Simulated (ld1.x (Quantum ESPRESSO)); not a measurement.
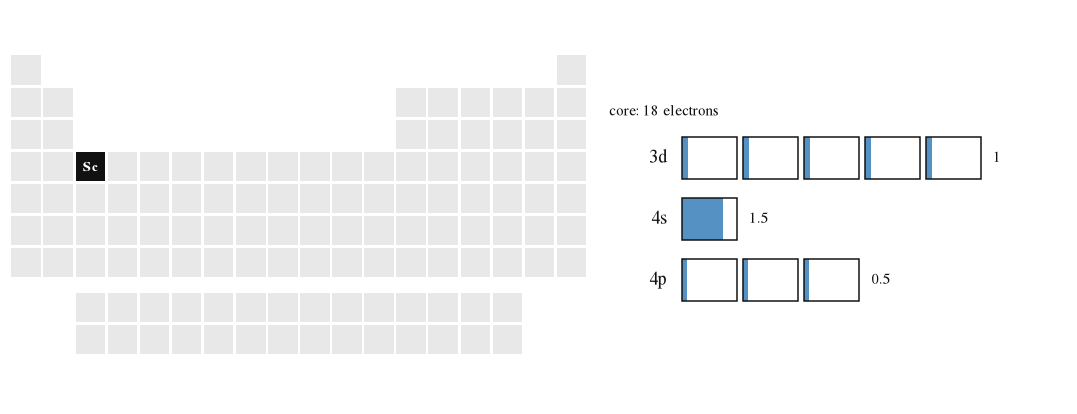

**Figure 1.** Left, the place of scandium in the periodic table; right, the valence shells of the reference configuration: a box for each of the 2l + 1 orbitals, shaded by the share of the shell that is filled, with the electron count at the right.

Sc: pseudopotential generation

- system: scandium (Sc, Z = 21), core [Ar], reference valence 3d1 4s1.5 4p0.5, valence charge 3.
- method: PAW potential, PBEsol, scalar-relativistic, made with ld1.x (Quantum ESPRESSO) 7.5

### Input
```
 &input
   title='Sc', zed=21., rel=1, dft='PBESOL', iswitch=3,
   config='[Ar] 3d1 4s1.5 4p0.5 4f-2',
   nld=4, rlderiv=3.25, eminld=-2.0, emaxld=5.0, deld=0.02
 /
 &inputp
   pseudotype=3, lpaw=.true., tm=.true., lloc=-2, rcloc=2.65,
   nlcc=.true., new_core_ps=.true., rcore=2.70,
   which_augfun='BG', rmatch_augfun=1.95,
   file_pseudopw='Sc.UPF', file_wfcaegen='ae.wfc', file_wfcncgen='nc.wfc', file_beta='beta', file_chi='chi', file_wfcusgen='us.wfc'
 /
7
4S  1  0   1.50   0.00  2.05  2.75  0.0
4S  1  0   0.00   1.00  2.05  2.75  0.0
4P  2  1   0.50   0.00  2.30  2.75  0.0
4P  2  1   0.00   0.15  2.30  2.75  0.0
3D  3  2   1.00   0.00  2.20  2.70  0.0
3D  3  2   0.00   2.25  2.20  2.70  0.0
4F  4  3  -2.00   0.05  2.55  3.00  0.0
 &test
   configts(1)='3d1 4s1.5 4p0.5'
 /
```

Launched with:
```bash
ld1.x < Sc.in > Sc.out
```

### The program's output
```
     Program LD1 v.7.5

     !!!!!!!!!!!!!!!!!!! WARNING !!!!!!!!!!!!!!!!!!!!!!!
     Message from routine ld1_readin:
     US requires at least two energies per channel 4F
     !!!!!!!!!!!!!!!!!!!!!!!!!!!!!!!!!!!!!!!!!!!!!!!!!!!
     --------------------------- All-electron run ----------------------------

     Sc
     scalar relativistic calculation

     atomic number is 21.00
     dft =PBESOL   lsd =0 sic =0 latt =0  beta=0.20 tr2=1.0E-14
     Exchange-correlation= PBESOL
                           (   1   4  10   8   0   0   0)
     mesh =1173 r(mesh) = 100.03074 a.u. xmin = -7.00 dx = 0.01250
     1 Ry =  13.60569312 eV, c = 137.03599908

     n l     nl                  e(Ry)          e(Ha)          e(eV)
     1 0     1S 1( 2.00)      -322.8258      -161.4129     -4392.2688
     2 0     2S 1( 2.00)       -34.8617       -17.4308      -474.3171
     2 1     2P 1( 6.00)       -28.5618       -14.2809      -388.6034
     3 0     3S 1( 2.00)        -4.0817        -2.0409       -55.5350
     3 1     3P 1( 6.00)        -2.5139        -1.2570       -34.2040
     3 2     3D 1( 1.00)        -0.2810        -0.1405        -3.8237
     4 0     4S 1( 1.50)        -0.3342        -0.1671        -4.5466
     4 1     4P 1( 0.50)        -0.1290        -0.0645        -1.7546

     final scf error:  7.2E-15 reached in  24 iterations

     Etot =   -1526.190481 Ry,    -763.095241 Ha,  -20764.879338 eV

     Ekin =    1537.566539 Ry,     768.783269 Ha,   20919.658485 eV
     Encl =   -3626.576122 Ry,   -1813.288061 Ha,  -49342.081807 eV
     Eh   =     638.658468 Ry,     319.329234 Ha,    8689.391124 eV
     Exc  =     -75.839366 Ry,     -37.919683 Ha,   -1031.847140 eV

     normalization and overlap integrals

     s(1S/1S) =  1.000000  <r> =   0.0731  <r2> =    0.0072  r(max) =   0.0476
     s(2S/2S) =  1.000000  <r> =   0.3439  <r2> =    0.1400  r(max) =   0.2845
     s(2P/2P) =  1.000000  <r> =   0.3079  <r2> =    0.1171  r(max) =   0.2329
     s(3S/3S) =  1.000000  <r> =   1.0757  <r2> =    1.3354  r(max) =   0.9213
     s(3P/3P) =  1.000000  <r> =   1.1688  <r2> =    1.6112  r(max) =   0.9685
     s(3D/3D) =  1.000000  <r> =   1.8275  <r2> =    4.5631  r(max) =   1.0974
     s(4S/4S) =  1.000000  <r> =   3.6778  <r2> =   15.5357  r(max) =   3.0971
     s(4P/4P) =  1.000000  <r> =   4.9228  <r2> =   28.3098  r(max) =   3.9768

     ------------------------ End of All-electron run ------------------------

     --------------------- Generating PAW atomic setup --------------------

      Generating local potential from pseudized AE potential:
      Matching radius rcloc =   2.6500
      Enforcing V''(0)=0 (lloc=-2)

      Local pseudo, rcloc= 2.666 Estimated cut-off energy=     4.50 Ry

      Computing core charge for nlcc:

       r > 2.73 : true rho core
      Core charge pseudized with two Bessel functions
      Integrated core pseudo-charge :   2.06
      Wfc-us  4S rcutus= 2.733  Estimated cut-off energy=    16.26 Ry
      Wfc-us  4S rcutus= 2.733  Estimated cut-off energy=     7.91 Ry
      Wfc-us  4P rcutus= 2.733  Estimated cut-off energy=     9.27 Ry
      Wfc-us  4P rcutus= 2.733  Estimated cut-off energy=     9.56 Ry
      Wfc-us  3D rcutus= 2.733  Estimated cut-off energy=    15.55 Ry
      Wfc-us  3D rcutus= 2.733  Estimated cut-off energy=    15.66 Ry
      Wfc-us  4F rcutus= 3.021  Estimated cut-off energy=    15.25 Ry

     Required augmentation: BG   radius:    1.950000
     Message from routine us2paw:
     WARNING: using Bloechl style augmentation functions is not a good idea, as analytical overlap are not implemented in pwscf: use BESSEL or GAUSS instead.
     Message from routine us2paw:
     WARNING: using Bloechl style augmentation functions is not a good idea, as analytical overlap are not implemented in pwscf: use BESSEL or GAUSS instead.
     Message from routine us2paw:
     WARNING: using Bloechl style augmentation functions is not a good idea, as analytical overlap are not implemented in pwscf: use BESSEL or GAUSS instead.
     Message from routine us2paw:
     WARNING: using Bloechl style augmentation functions is not a good idea, as analytical overlap are not implemented in pwscf: use BESSEL or GAUSS instead.
     Message from routine us2paw:
     WARNING: using Bloechl style augmentation functions is not a good idea, as analytical overlap are not implemented in pwscf: use BESSEL or GAUSS instead.
     Message from routine us2paw:
     WARNING: using Bloechl style augmentation functions is not a good idea, as analytical overlap are not implemented in pwscf: use BESSEL or GAUSS instead.
     Message from routine us2paw:
     WARNING: using Bloechl style augmentation functions is not a good idea, as analytical overlap are not implemented in pwscf: use BESSEL or GAUSS instead.
     Message from routine us2paw:
     WARNING: using Bloechl style augmentation functions is not a good idea, as analytical overlap are not implemented in pwscf: use BESSEL or GAUSS instead.
     Message from routine us2paw:
     WARNING: using Bloechl style augmentation functions is not a good idea, as analytical overlap are not implemented in pwscf: use BESSEL or GAUSS instead.
     Message from routine us2paw:
     WARNING: using Bloechl style augmentation functions is not a good idea, as analytical overlap are not implemented in pwscf: use BESSEL or GAUSS instead.
     Message from routine us2paw:
     WARNING: using Bloechl style augmentation functions is not a good idea, as analytical overlap are not implemented in pwscf: use BESSEL or GAUSS instead.
     Message from routine us2paw:
     WARNING: using Bloechl style augmentation functions is not a good idea, as analytical overlap are not implemented in pwscf: use BESSEL or GAUSS instead.
     Message from routine us2paw:
     WARNING: using Bloechl style augmentation functions is not a good idea, as analytical overlap are not implemented in pwscf: use BESSEL or GAUSS instead.
     Message from routine us2paw:
     WARNING: using Bloechl style augmentation functions is not a good idea, as analytical overlap are not implemented in pwscf: use BESSEL or GAUSS instead.
     Message from routine us2paw:
     WARNING: using Bloechl style augmentation functions is not a good idea, as analytical overlap are not implemented in pwscf: use BESSEL or GAUSS instead.
     Message from routine us2paw:
     WARNING: using Bloechl style augmentation functions is not a good idea, as analytical overlap are not implemented in pwscf: use BESSEL or GAUSS instead.
     Message from routine us2paw:
     WARNING: using Bloechl style augmentation functions is not a good idea, as analytical overlap are not implemented in pwscf: use BESSEL or GAUSS instead.
     Message from routine us2paw:
     WARNING: using Bloechl style augmentation functions is not a good idea, as analytical overlap are not implemented in pwscf: use BESSEL or GAUSS instead.
     Message from routine us2paw:
     WARNING: using Bloechl style augmentation functions is not a good idea, as analytical overlap are not implemented in pwscf: use BESSEL or GAUSS instead.
     Message from routine us2paw:
     WARNING: using Bloechl style augmentation functions is not a good idea, as analytical overlap are not implemented in pwscf: use BESSEL or GAUSS instead.
     Message from routine us2paw:
     WARNING: using Bloechl style augmentation functions is not a good idea, as analytical overlap are not implemented in pwscf: use BESSEL or GAUSS instead.
     Message from routine us2paw:
     WARNING: using Bloechl style augmentation functions is not a good idea, as analytical overlap are not implemented in pwscf: use BESSEL or GAUSS instead.
     Message from routine us2paw:
     WARNING: using Bloechl style augmentation functions is not a good idea, as analytical overlap are not implemented in pwscf: use BESSEL or GAUSS instead.
     Message from routine us2paw:
     WARNING: using Bloechl style augmentation functions is not a good idea, as analytical overlap are not implemented in pwscf: use BESSEL or GAUSS instead.
     Message from routine us2paw:
     WARNING: using Bloechl style augmentation functions is not a good idea, as analytical overlap are not implemented in pwscf: use BESSEL or GAUSS instead.
     Message from routine us2paw:
     WARNING: using Bloechl style augmentation functions is not a good idea, as analytical overlap are not implemented in pwscf: use BESSEL or GAUSS instead.
     Message from routine us2paw:
     WARNING: using Bloechl style augmentation functions is not a good idea, as analytical overlap are not implemented in pwscf: use BESSEL or GAUSS instead.
     Message from routine us2paw:
     WARNING: using Bloechl style augmentation functions is not a good idea, as analytical overlap are not implemented in pwscf: use BESSEL or GAUSS instead.
     Message from routine us2paw:
     WARNING: using Bloechl style augmentation functions is not a good idea, as analytical overlap are not implemented in pwscf: use BESSEL or GAUSS instead.
     Message from routine us2paw:
     WARNING: using Bloechl style augmentation functions is not a good idea, as analytical overlap are not implemented in pwscf: use BESSEL or GAUSS instead.
     Gaussians generated with zeta:     8.884985

 %%%%%%%%%%%%%%%%%%%%%%%%%%%%%%%%%%%%%%%%%%%%%%%%%%%%%%%%%%%%%%%%%%%%%%%%%%%%%%
     Error in routine new_paw_hamiltonian (1):
     negative rho
 %%%%%%%%%%%%%%%%%%%%%%%%%%%%%%%%%%%%%%%%%%%%%%%%%%%%%%%%%%%%%%%%%%%%%%%%%%%%%%

     stopping ...
```

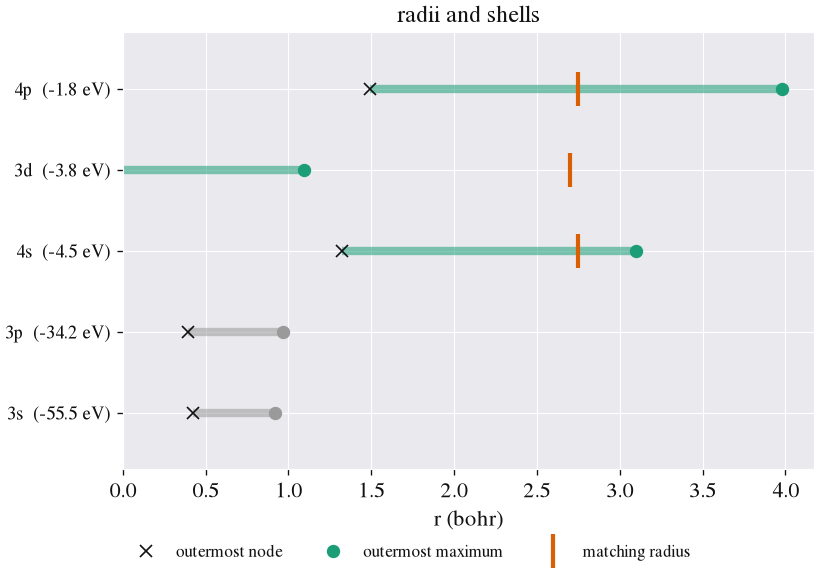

**Figure 2.** Outer shells of the all-electron reference atom: each bar runs from the outermost node (or the nucleus) to the outermost maximum of u(r); the tick is the radius chosen for the pseudo-wave. Shells without a tick have no pseudo-wave of their own. Levels, nodes and maxima are from ld1.x, scalar-relativistic.

- Radii against the shells: 4s: 2.75 bohr, between node and maximum; 3d: 2.70 bohr, outside the maximum; 4p: 2.75 bohr, between node and maximum.

### What the run reported

| quantity | value |
| --- | --- |
| outcome | ended with an error |
| hardware | 1 CPU thread, shared host |

### What went wrong

The generator stopped with the message “new_paw_hamiltonian: negative rho”. In words: the spherical valence density built from the smooth waves and the augmentation charge turned negative at some radius.

The run behind this lasted 0.26 s of wall time on one thread (processor not recorded).
